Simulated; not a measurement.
Cl$_{2}$H$_{4}$MgOSi

```xyz
9

Mg   -1.2325   -1.5231   -0.4096
Cl   -3.3579   -0.9115   -0.1007
Cl    0.4256   -2.9167   -0.8913
H    -1.1892    0.8452    0.3201
O    -0.4361    0.2831    0.0781
Si    1.1501    0.9318    0.2256
H     1.1256    2.2958   -0.3692
H     1.4998    1.0036    1.6697
H     2.0146   -0.0082   -0.5228
```

Computed with an electronic-structure code, RKS PBE0-D4/def2-SVP.

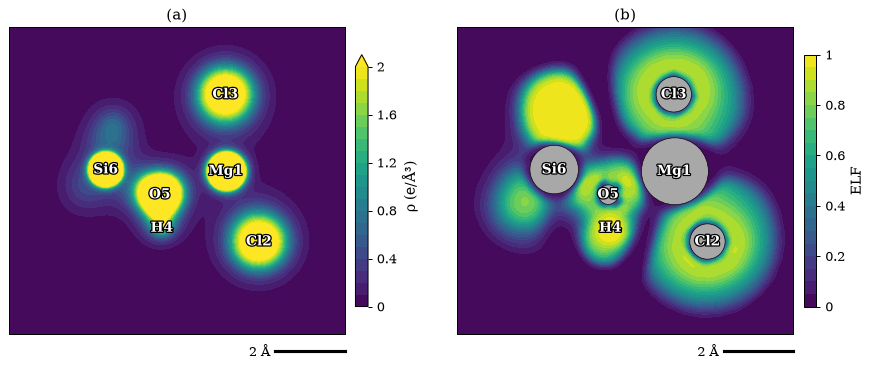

Figure 1. (a) electron density; (b) ELF on the plane of atoms Mg1, O5 and Si6. Grey discs cover the atomic cores in the ELF map.

What do the fields say about this system?

The section cuts through Mg, Cl, H, O and Si sites.
Si–O (1.72 Å): the density is about 0.93 e/Å³ at the midpoint; the ELF peaks at about 0.90 between the atoms; a polar covalent bond.
Mg–O (2.03 Å): the density is about 0.32 e/Å³ at the midpoint; the ELF peaks at about 0.90 in the valence shell of O, 0.6 Å from its nucleus, and is about 0.20 at the midpoint; a closed-shell, largely ionic contact.
Mg–Cl (2.22 Å): the density is about 0.47 e/Å³ at the midpoint; the ELF peaks at about 0.85 in the valence shell of Cl, 0.9 Å from its nucleus, and falls to about 0.05 next to Mg; an ionic contact with no shared pair.
O–H (0.97 Å): the density is about 3.6 e/Å³ at the midpoint; the ELF climbs to about 1 towards the hydrogen, as it does in any bond to H; a covalent bond by its length.

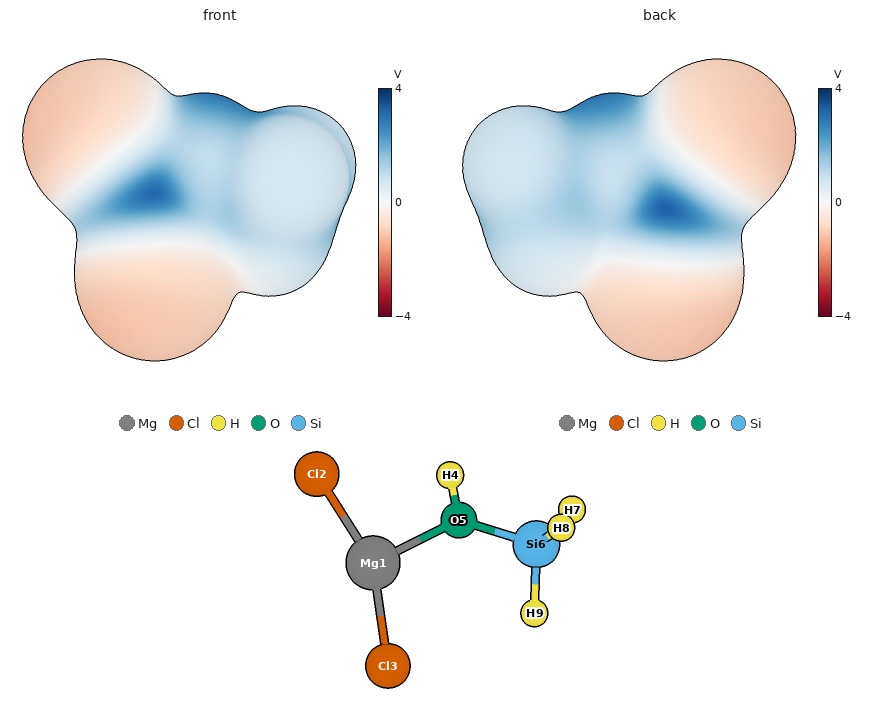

Figure 2. The electrostatic potential painted on the density surface at 0.001 e/bohr³, seen from the front and from behind; red is negative and blue positive. The bare structure is drawn below in the same view.

Where is the surface potential most negative and most positive?

The most negative region (about −1.1 V, or −25 kcal/mol for a unit charge) lies over Cl2 and Cl3, the most positive (about +3.0 V, or +69 kcal/mol for a unit charge) over Mg1.

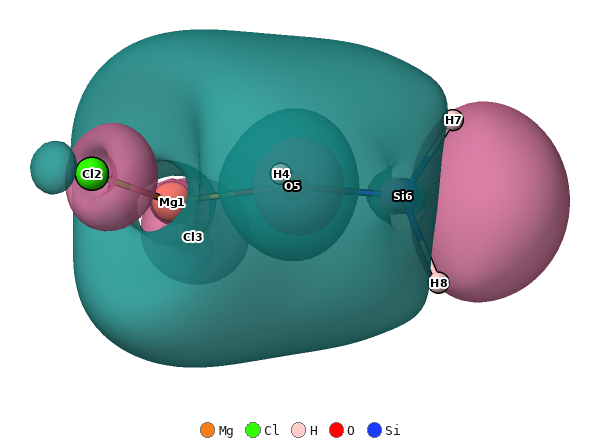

Figure 3. The LUMO at ±0.06 Å⁻³ᐟ² (teal and pink are the two phases), seen from one side.

What is the character of this orbital?

Its weight (Hirshfeld) is mainly on Si6 (about 35 %), Mg1 (about 25 %), O5 (about 10 %) and H4 (about 10 %). Its energy is −1.13 eV.

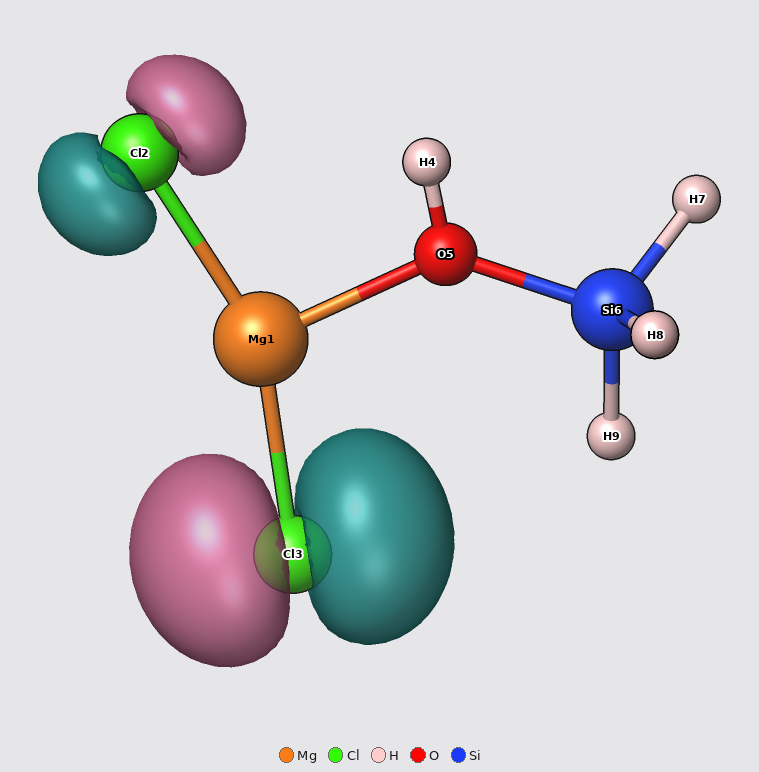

Figure 4. The HOMO at ±0.15 Å⁻³ᐟ² (teal and pink are the two phases), seen at a tilt.

Where does this orbital lie, and at what energy?

Its weight (Hirshfeld) is mainly on Cl3 (about 75 %) and Cl2 (about 15 %); largely a lone pair of Cl3. Its energy is −8.12 eV.

Run time: the PBE0-D4/def2-SVP relaxation behind this (9 atoms in its input) took 55 s of wall time on 2 threads of Arm Neoverse V2, with a peak memory of 0.23 GiB. Command: `dft run input.yaml --threads 2 --pin off --max-ram 3072MiB --backend cpu --events-out ev --progress --plain --runs-dir out`. The host was shared with other jobs. The program was a development build.
